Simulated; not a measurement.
Single-point calculation of YbRu2Si2B

YbRu2Si2B (defect cell, 6 atoms in the cell), computed with DFT with PBEsol, PAW plane waves, no spin polarisation.

The structure is a cell with a generated defect. Figures and captions count atoms from 1; the log counts them from 0 in places.

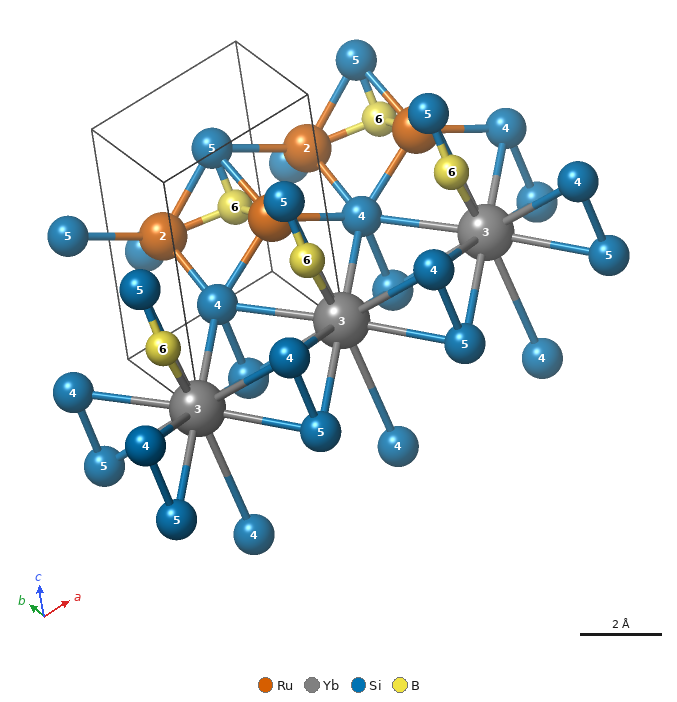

Figure 1. The structure (ball-and-stick view of the cell of the calculation, repeated 2 × 1 × 1, seen slightly off an axis; bonded neighbours outside the cell are drawn too; atoms are numbered from 1 in the order of the input).

### Input
```yaml
crystal:
  lattice:
    - [0.012871, 4.286916, 0.007019]
    - [4.260248, 0.012871, -0.00606]
    - [2.143497, 2.141859, -4.889622]
  atoms:
    - { symbol: Ru, position: [0.755477, 0.259095, 0.498349] }
    - { symbol: Ru, position: [0.248212, 0.759397, 0.495294] }
    - { symbol: Yb, position: [0.991851, 0.010306, 0.018328] }
    - { symbol: Si, position: [0.366916, 0.368003, 0.244271] }
    - { symbol: Si, position: [0.595942, 0.633205, 0.774396] }
    - { symbol: B, position: [0.70243, 0.681146, 0.46662] }
kpoints:
  mp_grid: { grid: [5, 5, 4], shift: [0.5, 0.5, 0.5] }
magnetization:
  spin_polarized: false
scf:
  occupations: { method: gaussian, width: 0.0141 }
  lower_state_search: "off"
  max_iter: 200
hamiltonian:
  pseudopotentials: { kind: paw }
  xc: pbesol
basis:
  ecutwfc: 420
  fft_grid_basis: typed
output:
  forces: true
  stress: true
  eigenvalues: true
  populations: true
  elf: true
  write_potential: true
  volumetric_format: npy
  dos:
    e_range: [-12, 8]
    de: 0.05
    projected: { site_lists: { B: [B], Ru: [Ru], Si: [Si], Yb: [Yb] } }
  write_density: true
checkpoint:
  read: saved_state
```

Launched with:
```bash
dft run input.yaml --threads 2 --pin off --max-ram 2560MiB --backend cpu --events-out ev --progress --plain --runs-dir out
```

### Output
```
Warning: checkpoint.read: basis.xc_grid differs: saved 1, current 2 (points along each axis for each point of the dense box; where the key is left out runs that use forces, runs that use the stress, dielectric runs by a finite field, finite-displacement phonons, runs of phonons.displacement_patterns under a GGA or a meta-GGA, phonons by method: dfpt, dielectric runs by the response, runs on support functions, runs on PAW files under a meta-GGA or a hybrid on one, runs at kind: all_electron or under a hybrid on a GGA, runs under a text's formulas of a gradient, and runs on PAW files that evaluate rPW86 or Becke's exchange or LYP's correlation can take a finer level, which can go by the root key accuracy; a number is taken as typed: the saved number, typed, holds this deck to the state's level, where the deck is accepted there); the SCF iterates at this deck's level from the saved density; a trajectory continued from that state goes on on another energy surface; basis.xc_grid: 1, typed and accepted, keeps it on the saved one
Yb: projections on atomic orbitals take those of the free atom [Kr 4d10] 4f14 5s2 5p6 5d0 6s2, of charge +0.00 (hamiltonian.pseudopotentials.projection_atoms); the dataset's partial waves leave at most 1.5e-4 of an orbital's norm unspanned inside its sphere
Engine: dft, aarch64-unknown-linux-gnu
Pseudopotentials: kind: paw
Pseudopotential: Ru, paw, valence charge 16, recommended cutoff 420 eV (normal), Ru.paw
Pseudopotential: Yb, paw, valence charge 24, recommended cutoff 420 eV (normal), Yb.paw
Pseudopotential: Si, paw, valence charge 4, recommended cutoff 420 eV (normal), Si.paw
Pseudopotential: B, paw, valence charge 3, recommended cutoff 420 eV (normal), B.paw
Functional definition: PBEsol
  exchange = pbesol_x
  correlation = pbesol_c
Crystal: 6 atoms, lattice volume = 89.308 Å³
Basis set: ecut = 420 eV, 1737 PW (Γ), exchange–correlation on 60×60×80 points (8 copies of the dense FFT grid, shifted against one another)
Bands: 41, of which v1, the nominal top of the filled ones, is band 34 counted from 1 (33 counted from 0)
Symmetry: 1 space group operations
Space group: P1 (ITA 1), of the structure as read, at distance tolerance 4.5e-5 Å
k-points: 50 of 100 (time reversal used)
Non-local potential: Ru, projectors of the file, l = 0: 3, l = 1: 2, l = 2: 2, l = 3: 1
Non-local potential: Yb, projectors of the file, l = 0: 3, l = 1: 2, l = 2: 2, l = 3: 3
Non-local potential: Si, projectors of the file, l = 0: 2, l = 1: 2, l = 2: 2
Non-local potential: B, projectors of the file, l = 0: 2, l = 1: 2, l = 2: 1
PAW form: soft (Blöchl's): semilocal exchange-correlation on the pseudo side does not see the compensation charge
PAW frozen core: Ru, regenerated for the run's functional, and the local potential with it (the file was generated under x = pbe(κ = 0.804, μ = 0.2195149727645171), c = pbe(β = 0.06672455060314922))
PAW frozen core: Yb, regenerated for the run's functional, and the local potential with it (the file was generated under x = pbe(κ = 0.804, μ = 0.2195149727645171), c = pbe(β = 0.06672455060314922))
PAW frozen core: Si, regenerated for the run's functional, and the local potential with it (the file was generated under x = pbe(κ = 0.804, μ = 0.2195149727645171), c = pbe(β = 0.06672455060314922))
PAW frozen core: B, regenerated for the run's functional, and the local potential with it (the file was generated under x = pbe(κ = 0.804, μ = 0.2195149727645171), c = pbe(β = 0.06672455060314922))
PAW one-centre angular grid: Ru, 590 points (default); XC on 64 Gauss nodes
PAW one-centre angular grid: Yb, 590 points (default); XC on 64 Gauss nodes
PAW one-centre angular grid: Si, 110 points (default); XC on 64 Gauss nodes
PAW one-centre angular grid: B, 110 points (default); XC on 64 Gauss nodes
Initial density: read from a saved state, or passed on in memory by an earlier SCF of this step, an earlier step, the calling program or the single point that the run made first
Initial wavefunctions: pseudopotential atomic-orbital guess
Functional: x = pbesol(κ = 0.804, μ = 0.12345679012345678), c = pbesol(β = 0.046)
iter 1 solved again at ethr=5.95e-6 eV; its pass at ethr=3.10e-3 eV (dr2=3.99e-3 eV) is discarded
SCF iter   1: F=—  HF=-26704.415575 eV  |F-HF|=—  |Δ(HF+E_count)|=         —  Δρ=1.97e-3  dr2=1.85e-3  ethr=5.95e-6  ⟨swp⟩=3.0  Hψ=15200  notcnv=0
preconditioner: auto → Kerker (q_TF=auto, 2.601 Å⁻¹)  [metal: Δε(μ)=0.004 eV  Ē_g=8.167 eV  σ=0.014 eV  W_gap=0.17  n_scr=32 (ndim 8)  ℏωp=27.5 eV  f_vac=0.000  D(μ)=5.07/eV (n_scr^D=38)]
SCF iter   2: F=—  HF=-26704.415986 eV  |F-HF|=—  |Δ(HF+E_count)|=   4.12e-4  Δρ=1.00e-3  dr2=5.09e-4  ethr=2.76e-6  ⟨swp⟩=1.3  Hψ=2071  notcnv=0
SCF iter   3: F=—  HF=-26704.416131 eV  |F-HF|=—  |Δ(HF+E_count)|=   1.45e-4  Δρ=1.38e-4  dr2=2.11e-5  ethr=7.59e-7  ⟨swp⟩=2.5  Hψ=3039  notcnv=0
SCF iter   4: F=—  HF=-26704.416130 eV  |F-HF|=—  |Δ(HF+E_count)|=   4.55e-7  Δρ=5.56e-5  dr2=1.88e-6  ethr=3.15e-8  ⟨swp⟩=2.7  Hψ=3638  notcnv=0
SCF iter   5: F=—  HF=-26704.416130 eV  |F-HF|=—  |Δ(HF+E_count)|=   3.43e-8  Δρ=1.30e-5  dr2=1.73e-7  ethr=2.81e-9  ⟨swp⟩=2.2  Hψ=3655  notcnv=0
SCF iter   6: F=-26704.416130 eV  HF=-26704.416130 eV  |F-HF|=4.10e-8  |Δ(HF+E_count)|=   1.18e-8  Δρ=5.20e-6  dr2=2.62e-8  ethr=1.49e-10  ⟨swp⟩=12.4  Hψ=19367  notcnv=0
SCF 1 converged in 6 iterations: F = -26704.416130 eV  dr2 = 2.62e-8
  greatest PAW one-centre occupation: 0.999 electrons in one spin orbital (limit 2), on the Ru atom at site 0 (counted from 0), in its partial waves of l = 0
SCF converged after 6 iterations
Free energy (F): -26704.416130 eV
Harris-Foulkes:  -26704.416130 eV  (|F-HF|=4.10e-8)
Internal energy: -26704.415598 eV  (E = F + TS)
E sigma→0 (E₀):  -26704.415864 eV
Entropy (-TS):   -0.000533 eV (-0.089 meV/atom)
Fermi energy:    15.606929 eV
--- Per-component energies (eV) ---
  E_band       = -148.316597
  E_kinetic    = 1540.480990
  E_local      = -9844.826185  (includes V_loc(G=0)·N_el)
  E_nonlocal   = 1303.750807
  E_hartree    = 4004.341540
  E_xc         = -691.826369
  E_vxc        = -824.144568  (∫ρ·V_xc dr)
  E_paw        = -15106.026401  (= ΣΔE_a)
  E_vpaw       = -332.259508  (= ΣTr[D̂ρ^β])
  E_aug_tail   = -0.000378  (compensation charges beyond the density's cutoff)
  E_ewald      = -7912.023220
  E_core_change = 1.713618  (= ΣΔE_core)
  E_smearing   = -0.000533  (= −TS)
  E_closure    = -0.000000  (closes the sum)
  Σ components = -26704.416130   (vs F -26704.416130, Δ=0.00e0)
--- Forces (eV/Å), atoms counted from 1 ---
  atom   1  Ru    -5.30582980     0.08976356    -0.35553746
  atom   2  Ru     0.01846622    -2.24941172    -0.46316012
  atom   3  Yb     0.15222421     0.04921808     2.41407373
  atom   4  Si     0.25833139     0.11998446    -0.43265187
  atom   5  Si     3.37698924     1.90057681   -11.65030002
  atom   6  B      1.49981875     0.08986704    10.48757256
  max |Σ_I F_I| component: 3.17e-6 eV/Å
--- Stress (GPa, compression-positive) ---
        7.338882      -4.743284      -4.466092
       -4.743284      -8.152292      -2.392581
       -4.466088      -2.392580      42.978710
  P = ⅓ Tr σ = 14.0551 GPa (140.551 kbar)
--- Band table (eV; the first three rows and the last of 50) ---
  k-point 0: bands = ["-57.3216", "-57.2296", "-35.7325", "-27.9170", "-27.6653", "-27.3557", "-27.3099", "-27.0621", "-27.0025", "-8.2516", "-8.0151", "-8.0091", "3.0352", "6.2790", "8.7045", "9.8890", "10.1557", "10.9161", "11.2972", "11.7022", "12.7505", "13.0707", "13.6033", "13.9122", "13.9937", "14.2533", "14.9434", "15.0331", "15.1059", "15.1628", "15.2314", "15.2351", "15.2712", "15.5928", "15.7346", "16.1396", "16.8276", "17.9038", "18.2454", "19.4963", "19.6357"]
  k-point 1: bands = ["-57.3216", "-57.2296", "-35.7326", "-27.9170", "-27.6653", "-27.3557", "-27.3099", "-27.0619", "-27.0023", "-8.2575", "-8.0147", "-8.0087", "3.2368", "5.9173", "8.8860", "9.8340", "10.2677", "10.9459", "11.3414", "11.7621", "12.2998", "12.7103", "13.1931", "13.5758", "14.1717", "14.3385", "15.0147", "15.0801", "15.1642", "15.1805", "15.1954", "15.2381", "15.2661", "15.6899", "16.6385", "16.8363", "17.4032", "17.7853", "18.5096", "19.1489", "19.6895"]
  k-point 2: bands = ["-57.3216", "-57.2296", "-35.7327", "-27.9170", "-27.6653", "-27.3557", "-27.3099", "-27.0617", "-27.0022", "-8.2625", "-8.0136", "-8.0081", "3.4067", "5.7501", "8.6206", "9.8264", "10.3126", "11.0110", "11.3213", "11.8796", "12.3725", "12.4781", "13.1410", "13.4019", "14.2468", "14.4091", "15.0451", "15.1211", "15.1682", "15.1788", "15.2410", "15.2546", "15.2674", "15.6551", "16.6358", "17.4148", "17.8359", "18.3252", "18.6178", "18.8856", "19.5541"]
  k-point 49: bands = ["-57.3196", "-57.2314", "-35.7314", "-27.9465", "-27.6039", "-27.4599", "-27.2446", "-27.0551", "-27.0077", "-8.2487", "-8.0512", "-8.0465", "4.4492", "6.8341", "8.1269", "8.4348", "9.4914", "11.1382", "11.2305", "11.5872", "12.3868", "12.5822", "12.7919", "13.5621", "13.9464", "14.2195", "14.3302", "15.0209", "15.0834", "15.0844", "15.1750", "15.2176", "15.2475", "15.2489", "15.8356", "16.0121", "17.9222", "18.2576", "19.1758", "19.9836", "20.7308"]
--- Löwdin populations: 6 sites ---
  site symbol       q [e]
     0     Ru     15.7555
     1     Ru     15.7710
     2     Yb     24.1107
     3     Si      3.7626
     4     Si      3.6856
     5      B      3.6141
  spilling = 0.004484 (of n_electrons = 67.000000)
```

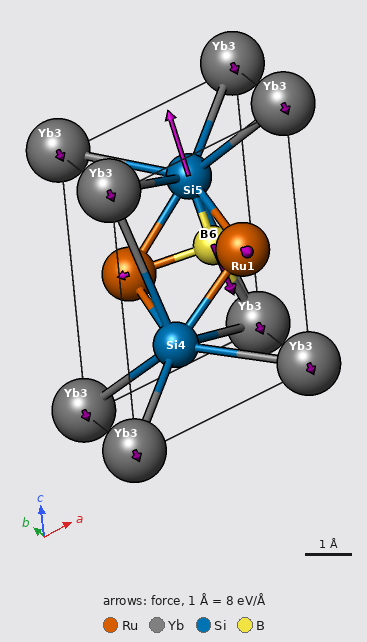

Figure 2. Forces on the atoms as pink arrows (ball-and-stick view of the cell of the calculation, seen slightly off an axis; atoms are numbered from 1 in the order of the input); the smallest are left out. The largest act on Si5 (12.28 eV/Å); B6 (10.59 eV/Å); Ru1 (5.32 eV/Å). The geometry is not a stationary point of this energy.

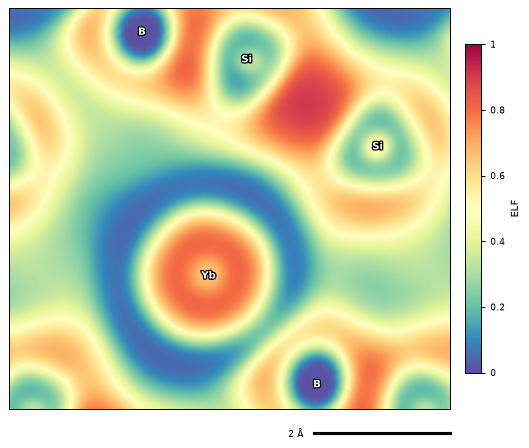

Figure 3. ELF on the (11̄0) plane of the calculation cell. The section cuts through Yb, Si and B sites. Si–B (1.59 Å): the ELF peaks at about 0.80 between the atoms (localised, shared-pair bonding). Yb–B (2.25 Å): the ELF peaks at about 0.60 in the valence shell of B, 0.7 Å from its nucleus, and drops to about 0.25 between the two atoms. Yb–Si (3.11 Å): the ELF peaks at about 0.60 in the valence shell of Si, 1.0 Å from its nucleus, and drops to about 0.05 between the two atoms. The strong features right at Yb lie inside the PAW spheres (semicore, d or f shells) and say nothing about bonding. In a PAW calculation such maps are meaningful between the atoms, not at the nuclei.

### Key numbers

- outcome: converged
- electrons treated: 67
- free energy: −26704.4161 eV
- Fermi energy: 15.607 eV
- pressure: 14.06 GPa
- largest force (length of the vector): 12.278 eV/Å
- hardware: 2 threads of an Arm (aarch64) CPU, shared host
- wall time: 27 s (CPU time 54 s)
- peak memory: 0.44 GiB
